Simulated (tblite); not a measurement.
## Run report: BSi2H2O4F3, geometry relaxation (part 1 of 2)

The run: geometry relaxation of BSi2H2O4F3, multiplicity 3. Method and program: GFN2-xTB geometry optimisation, gas phase (tblite 0.8.0).

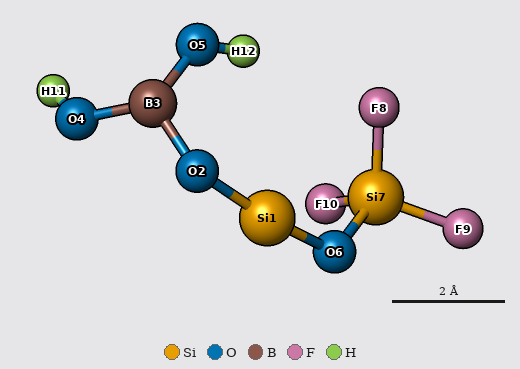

*The starting structure (ball-and-stick view, seen at an oblique angle; atoms are numbered from 1 in the order of the input).*

### Summary

```tsv
quantity	value
outcome	converged
total energy	−993.2146 eV
hardware	1 CPU thread, shared host
wall time	3.3 s
peak memory	0.18 GiB
```

### Input
```
{"job": {"kind": "relax", "xc": "GFN2-xTB", "basis": "xTB"}, "charge": 0, "multiplicity": 3}
Si    -0.151200    -2.188167    -0.658555
O     -1.479185    -1.909235    -1.814141
B     -2.154786    -0.583871    -2.092671
O     -1.663357     0.166946    -3.285649
O     -2.445022     0.240463    -0.874663
O      1.131052    -2.157032     0.570653
Si     1.242182    -0.967160     1.843198
F     -0.278382    -0.393371     2.237547
F      1.951860    -1.671602     3.196757
F      2.207248     0.327887     1.335279
H     -1.615908     1.120697    -3.360801
H     -1.985796     0.223307    -0.028987
```

The first line tells a small driver script what to run in tblite; the rest is the geometry in Å.

Command:
```bash
OMP_NUM_THREADS=1 python <driver script> task.json out
```

### Output
```
step      E/eV     max force
  0    -989.58753    4.321
  1    -990.68647    3.443
  2    -991.74347    3.835
  3    -991.95770    1.315
  4    -992.15658    1.234
  5    -992.38472    1.507
  6    -992.48901    1.368
  7    -992.66388    1.134
  8    -992.74520    1.468
  9    -992.83643    0.940
 10    -992.89074    0.674
 11    -992.92422    0.549
 12    -992.95366    0.516
 13    -992.97780    0.418
 14    -992.99953    0.371
 15    -993.01182    0.283
 16    -993.02095    0.236
 17    -993.02785    0.257
 18    -993.03412    0.232
 19    -993.04002    0.244
 20    -993.04498    0.196
 21    -993.04828    0.174
 22    -993.05093    0.156
 23    -993.05353    0.131
 24    -993.05693    0.157
 25    -993.06085    0.163
 26    -993.06460    0.251
 27    -993.06762    0.158
 28    -993.07076    0.159
 29    -993.07428    0.236
 30    -993.07976    0.220
 31    -993.08491    0.226
 32    -993.08953    0.190
 33    -993.09372    0.158
 34    -993.09701    0.176
 35    -993.09940    0.129
 36    -993.10175    0.152
 37    -993.10689    0.191
 38    -993.11195    0.284
 39    -993.12035    0.302
 40    -993.12594    0.252
 41    -993.13032    0.211
 42    -993.13565    0.280
 43    -993.14245    0.295
 44    -993.15246    0.309
 45    -993.16002    0.227
 46    -993.16463    0.140
 47    -993.16631    0.162
 48    -993.16747    0.093
 49    -993.16876    0.091
 50    -993.17007    0.063
 51    -993.17105    0.095
 52    -993.17175    0.062
 53    -993.17228    0.076
 54    -993.17283    0.053
 55    -993.17311    0.045
 56    -993.17344    0.042
 57    -993.17367    0.040
 58    -993.17397    0.042
 59    -993.17430    0.048
 60    -993.17471    0.064
 61    -993.17526    0.082
 62    -993.17601    0.092
 63    -993.17682    0.073
 64    -993.17743    0.059
 65    -993.17784    0.070
 66    -993.17830    0.066
 67    -993.17911    0.093
 68    -993.18032    0.113
 69    -993.18150    0.090
 70    -993.18215    0.055
 71    -993.18244    0.041
 72    -993.18265    0.037
 73    -993.18300    0.045
 74    -993.18352    0.055
 75    -993.18406    0.047
 76    -993.18442    0.047
 77    -993.18466    0.053
 78    -993.18491    0.056
 79    -993.18533    0.055
 80    -993.18604    0.072
 81    -993.18689    0.092
 82    -993.18807    0.094
 83    -993.18960    0.106
 84    -993.19146    0.116
 85    -993.19356    0.107
 86    -993.19571    0.194
 87    -993.19903    0.292
 88    -993.19948    0.429
 89    -993.20361    0.223
 90    -993.20585    0.249
 91    -993.20948    0.246
 92    -993.20943    0.333
 93    -993.21139    0.197
 94    -993.20976    0.487
 95    -993.21321    0.085
 96    -993.21349    0.073
 97    -993.21378    0.061
 98    -993.21401    0.027
 99    -993.21413    0.023
100    -993.21422    0.026
101    -993.21428    0.029
102    -993.21435    0.022
103    -993.21442    0.022
104    -993.21447    0.014
105    -993.21451    0.015
106    -993.21454    0.012
107    -993.21457    0.013
108    -993.21459    0.013
109    -993.21461    0.012
110    -993.21463    0.010
111    -993.21465    0.007
```

### Trajectory as extended XYZ (Å, eV, eV/Å), 29 frames, from step=0 to step=111
```
12
Properties=species:S:1:pos:R:3:forces:R:3 step=0 energy=-989.58753
Si   -0.1512   -2.1882   -0.6586   -0.8190  -0.4500  -0.9830
O    -1.4792   -1.9092   -1.8141    0.0330   2.5510   0.6610
B    -2.1548   -0.5839   -2.0927    3.7360   1.7070   1.3420
O    -1.6634    0.1669   -3.2856   -1.3380  -2.4480   2.1780
O    -2.4450    0.2405   -0.8747    0.0730  -0.9290  -2.5410
O     1.1311   -2.1570    0.5707   -0.9370   3.0910   2.0780
Si    1.2422   -0.9672    1.8432    0.7080  -1.1190  -0.7300
F    -0.2784   -0.3934    2.2375    2.3110  -0.7330  -0.6180
F     1.9519   -1.6716    3.1968   -1.2690   1.3300  -2.3500
F     2.2072    0.3279    1.3353   -1.7790  -2.1620   0.9660
H    -1.6159    1.1207   -3.3608   -0.5150  -0.2000   0.5570
H    -1.9858    0.2233   -0.0290   -0.2030  -0.6390  -0.5600
12
Properties=species:S:1:pos:R:3:forces:R:3 step=4 energy=-992.15658
Si   -0.1933   -2.2215   -0.7207    0.5120  -0.5770   0.1660
O    -1.4285   -1.7613   -1.7412    0.6400   0.4110   0.4480
B    -1.9070   -0.4868   -1.9910    0.3640   0.3120  -0.0110
O    -1.7241    0.0831   -3.2012    0.1640  -0.8670  -0.0330
O    -2.4242    0.2317   -0.9634   -0.0160   0.6850  -0.3970
O     1.0213   -2.0256    0.5944   -0.8080   0.5900  -0.2200
Si    1.2463   -1.0018    1.8071    0.2780  -0.9330  -0.7590
F    -0.1553   -0.4229    2.2095   -0.6210   0.4330   0.2860
F     1.9019   -1.6175    3.1015   -0.0350  -0.0290  -0.1850
F     2.1268    0.2350    1.3837    0.0910   0.1470  -0.0140
H    -1.6720    1.0272   -3.3062   -0.4290   0.1640   0.1980
H    -2.0333    0.1692   -0.1045   -0.1400  -0.3350   0.5210
12
Properties=species:S:1:pos:R:3:forces:R:3 step=8 energy=-992.74520
Si   -0.1160   -2.4150   -0.7604   -0.1650  -0.3140  -0.5150
O    -1.2498   -1.6094   -1.5908    0.3660  -0.1450   0.4060
B    -1.7459   -0.3867   -1.9293   -0.1740  -0.4690   0.1640
O    -1.6873   -0.0227   -3.2169    0.1290   0.7970   0.0100
O    -2.3497    0.3839   -0.9901    0.5430  -0.0590   0.3830
O     0.8223   -1.9180    0.5044    0.1220  -0.5390  -0.3820
Si    1.2065   -1.0424    1.7363   -0.3600   1.1660   0.8170
F    -0.1516   -0.3751    2.2361   -0.0270   0.0330   0.0920
F     1.8845   -1.6272    3.0278    0.0390  -0.4060  -0.1510
F     2.1077    0.2100    1.3951    0.1280  -0.0280  -0.2240
H    -1.8161    0.9330   -3.2457   -0.2320  -0.2700  -0.4630
H    -2.1458    0.0784   -0.0985   -0.3700   0.2330  -0.1360
12
Properties=species:S:1:pos:R:3:forces:R:3 step=12 energy=-992.95366
Si   -0.0663   -2.5302   -0.8101    0.3260   0.2240   0.2880
O    -1.1519   -1.5676   -1.4942   -0.1410  -0.1940  -0.0980
B    -1.7064   -0.4033   -1.9002    0.3480   0.3540   0.0150
O    -1.6479   -0.0045   -3.1895    0.0770  -0.1640   0.0760
O    -2.2446    0.4250   -0.9699   -0.1260   0.0390  -0.0810
O     0.7836   -1.9040    0.4905    0.0990   0.0520   0.3080
Si    1.1426   -0.9791    1.7376   -0.0100  -0.3300  -0.3970
F    -0.1926   -0.3290    2.2797   -0.0700   0.1200   0.1080
F     1.8692   -1.6929    2.9499   -0.2310  -0.0390  -0.3360
F     2.1231    0.2018    1.3593   -0.1080  -0.0420  -0.0700
H    -1.9139    0.9078   -3.3048   -0.1410  -0.0560  -0.0740
H    -2.2362    0.0849   -0.0804   -0.0240   0.0390   0.2620
12
Properties=species:S:1:pos:R:3:forces:R:3 step=16 energy=-993.02095
Si   -0.0157   -2.5188   -0.8038   -0.0380   0.0680  -0.2230
O    -1.1389   -1.5802   -1.4744   -0.0030   0.1230  -0.0610
B    -1.6304   -0.3713   -1.8710   -0.1460  -0.0770   0.0770
O    -1.6201   -0.0055   -3.1680    0.1980  -0.0480   0.0120
O    -2.2253    0.4326   -0.9535    0.0160   0.0810  -0.0050
O     0.7857   -1.9221    0.5102   -0.0030  -0.1600  -0.0390
Si    1.1081   -0.9637    1.7127    0.0200   0.1280   0.1550
F    -0.2024   -0.2998    2.3051    0.0390   0.0480  -0.0580
F     1.8298   -1.7349    2.8776   -0.0040  -0.1440   0.0990
F     2.1084    0.1949    1.3300   -0.0790   0.1070  -0.0870
H    -1.9689    0.8716   -3.3399   -0.0430  -0.1430   0.0520
H    -2.2716    0.1060   -0.0571    0.0430   0.0160   0.0790
12
Properties=species:S:1:pos:R:3:forces:R:3 step=20 energy=-993.04498
Si    0.0097   -2.4907   -0.8353    0.1300   0.0220  -0.0020
O    -1.1399   -1.5711   -1.4797    0.0180  -0.0470   0.1580
B    -1.6332   -0.3644   -1.8536   -0.0050   0.0330  -0.0280
O    -1.5724   -0.0135   -3.1534   -0.0520   0.0480   0.0840
O    -2.2227    0.4473   -0.9384   -0.0110  -0.0390   0.0380
O     0.7885   -1.9523    0.5267   -0.0820   0.0310   0.0240
Si    1.1044   -0.9594    1.7142   -0.0140  -0.1520  -0.1230
F    -0.1986   -0.2762    2.3016    0.0570   0.0010  -0.0620
F     1.8068   -1.7750    2.8647   -0.0070   0.0460   0.0440
F     2.0789    0.2136    1.3010   -0.0830  -0.0040   0.0160
H    -1.9933    0.8251   -3.3435    0.0010   0.0040  -0.0480
H    -2.2695    0.1254   -0.0363    0.0480   0.0580  -0.1000
12
Properties=species:S:1:pos:R:3:forces:R:3 step=24 energy=-993.05693
Si    0.0571   -2.4871   -0.8727    0.0450   0.0000  -0.1240
O    -1.1237   -1.5540   -1.4304   -0.0670   0.0610   0.0680
B    -1.6157   -0.3530   -1.8337    0.0100  -0.0410   0.0160
O    -1.5528   -0.0144   -3.1332    0.0150  -0.1170  -0.0490
O    -2.2172    0.4625   -0.9329   -0.0490   0.0240  -0.1170
O     0.7560   -1.9683    0.5287    0.0430  -0.1390   0.0180
Si    1.0971   -0.9762    1.7000    0.0130   0.0800   0.0750
F    -0.1842   -0.2591    2.2875   -0.0940  -0.0180   0.0010
F     1.7891   -1.7901    2.8578    0.0200   0.0380   0.0160
F     2.0420    0.2198    1.2862    0.0470  -0.0230  -0.0210
H    -2.0212    0.7878   -3.3530   -0.0150   0.1310  -0.0370
H    -2.2678    0.1410   -0.0365    0.0320   0.0040   0.1540
12
Properties=species:S:1:pos:R:3:forces:R:3 step=28 energy=-993.07076
Si    0.0977   -2.4496   -0.9113    0.0340   0.0520   0.0130
O    -1.1524   -1.5568   -1.3944    0.0830   0.0640   0.0220
B    -1.6358   -0.3614   -1.8332   -0.0330   0.0700  -0.0080
O    -1.5561   -0.0175   -3.1340   -0.0630  -0.0470   0.0250
O    -2.2464    0.4550   -0.9389   -0.0040   0.0150   0.0980
O     0.7645   -2.0178    0.5476    0.0310   0.0180   0.0300
Si    1.1011   -0.9902    1.6996   -0.0810  -0.0250  -0.0670
F    -0.1900   -0.2670    2.2629   -0.0690  -0.0620  -0.0180
F     1.7888   -1.7732    2.8820   -0.0020   0.0530  -0.0500
F     2.0262    0.2204    1.2770    0.0500  -0.0750  -0.0230
H    -2.0062    0.7985   -3.3659    0.0840  -0.1090   0.0780
H    -2.2327    0.1684   -0.0234   -0.0290   0.0460  -0.1010
12
Properties=species:S:1:pos:R:3:forces:R:3 step=32 energy=-993.08953
Si    0.1634   -2.4146   -0.9690    0.0400   0.0510   0.1790
O    -1.1146   -1.4980   -1.3117    0.0840   0.0340  -0.0090
B    -1.6252   -0.3394   -1.8064   -0.0990  -0.1330   0.0580
O    -1.5673   -0.0653   -3.1215    0.0350   0.0300   0.0400
O    -2.2618    0.4823   -0.9359    0.0100   0.0840  -0.0590
O     0.7507   -2.0674    0.5539    0.0570   0.0110  -0.0680
Si    1.0685   -1.0013    1.6760    0.0320  -0.0170   0.0090
F    -0.2292   -0.2860    2.2380    0.0230  -0.0730  -0.0950
F     1.7799   -1.7460    2.8687   -0.0410  -0.0010   0.0000
F     2.0239    0.1872    1.2515   -0.0730  -0.0550  -0.0450
H    -1.9991    0.7564   -3.3528   -0.0200   0.0230  -0.0840
H    -2.2304    0.2009   -0.0227   -0.0480   0.0470   0.0740
12
Properties=species:S:1:pos:R:3:forces:R:3 step=36 energy=-993.10175
Si    0.2272   -2.3592   -0.9896   -0.0830  -0.0610  -0.0190
O    -1.0860   -1.4644   -1.2571    0.0370   0.0060   0.0250
B    -1.6450   -0.3442   -1.7791    0.1000   0.1130  -0.0130
O    -1.5597   -0.0855   -3.0973   -0.0360  -0.0320  -0.0080
O    -2.2766    0.5052   -0.9306   -0.0360  -0.0420   0.0410
O     0.7676   -2.1184    0.5632    0.0970   0.0190  -0.0130
Si    1.0521   -1.0182    1.6599    0.0520  -0.0380   0.0420
F    -0.2551   -0.3064    2.1976   -0.0310  -0.0410  -0.0730
F     1.7597   -1.7398    2.8650    0.0020  -0.0310   0.1070
F     1.9984    0.1650    1.2121   -0.0170   0.0420  -0.0550
H    -1.9957    0.7222   -3.3687   -0.0140  -0.0070  -0.0150
H    -2.2283    0.2526   -0.0074   -0.0710   0.0710  -0.0180
12
Properties=species:S:1:pos:R:3:forces:R:3 step=40 energy=-993.12594
Si    0.2970   -2.3023   -1.0152   -0.0480  -0.1280  -0.0050
O    -0.9933   -1.3483   -1.1387   -0.0140   0.0390   0.0880
B    -1.6265   -0.3047   -1.7187   -0.0640   0.0330  -0.0930
O    -1.5781   -0.1534   -3.0571    0.0350   0.1770  -0.0720
O    -2.3220    0.5483   -0.9278   -0.0180   0.0520  -0.0290
O     0.8464   -2.1899    0.5516    0.1710  -0.1840   0.0240
Si    1.0500   -1.0706    1.6462   -0.0660   0.0840  -0.0850
F    -0.3182   -0.3914    2.0721    0.0990  -0.0380   0.0270
F     1.7248   -1.7198    2.9118   -0.0550   0.0550  -0.0350
F     1.9466    0.1221    1.1206    0.0050   0.0430   0.1290
H    -1.9917    0.6462   -3.3887   -0.0400  -0.1320   0.0470
H    -2.2763    0.3726    0.0119   -0.0050  -0.0020   0.0040
12
Properties=species:S:1:pos:R:3:forces:R:3 step=44 energy=-993.15246
Si    0.2715   -2.3563   -0.9913   -0.1450   0.1580   0.1220
O    -0.9376   -1.2826   -1.0887    0.0500   0.0420  -0.0110
B    -1.6033   -0.2711   -1.7062    0.0300  -0.0780   0.1390
O    -1.5544   -0.1434   -3.0500    0.1380  -0.1780   0.2120
O    -2.3281    0.5792   -0.9306   -0.0150  -0.0320  -0.1080
O     0.9471   -2.2360    0.5383   -0.0440   0.0030  -0.0980
Si    1.0552   -1.0839    1.6194    0.0680  -0.1670  -0.0670
F    -0.3233   -0.4276    2.0328   -0.0530  -0.0100  -0.0080
F     1.6842   -1.7214    2.9175   -0.0180   0.0980  -0.0820
F     1.9239    0.1365    1.1143    0.0340   0.0320   0.1010
H    -2.0423    0.5937   -3.4035   -0.1460   0.1710  -0.0540
H    -2.3342    0.4218    0.0159    0.1000  -0.0400  -0.1470
12
Properties=species:S:1:pos:R:3:forces:R:3 step=48 energy=-993.16747
Si    0.2552   -2.3477   -0.9848   -0.0330   0.0210   0.0020
O    -0.8964   -1.2145   -1.0339   -0.0170   0.0050   0.0560
B    -1.5985   -0.2563   -1.6840    0.0050  -0.0120  -0.0380
O    -1.5551   -0.1697   -3.0297    0.0210   0.0670  -0.0460
O    -2.3541    0.5993   -0.9518   -0.0060  -0.0310  -0.0030
O     0.9890   -2.2718    0.5177   -0.0210   0.0380   0.0170
Si    1.0595   -1.1140    1.5964   -0.0070   0.0460  -0.0020
F    -0.3384   -0.4783    1.9832   -0.0390  -0.0310  -0.0420
F     1.6718   -1.6808    2.9301    0.0370  -0.0620  -0.0200
F     1.9187    0.1259    1.1234    0.0300   0.0160   0.0260
H    -2.0516    0.5661   -3.3921    0.0020  -0.0890   0.0260
H    -2.3413    0.4508   -0.0066    0.0280   0.0330   0.0260
```

Hardware used: one thread of Arm Neoverse V2. The machine was shared with other jobs.
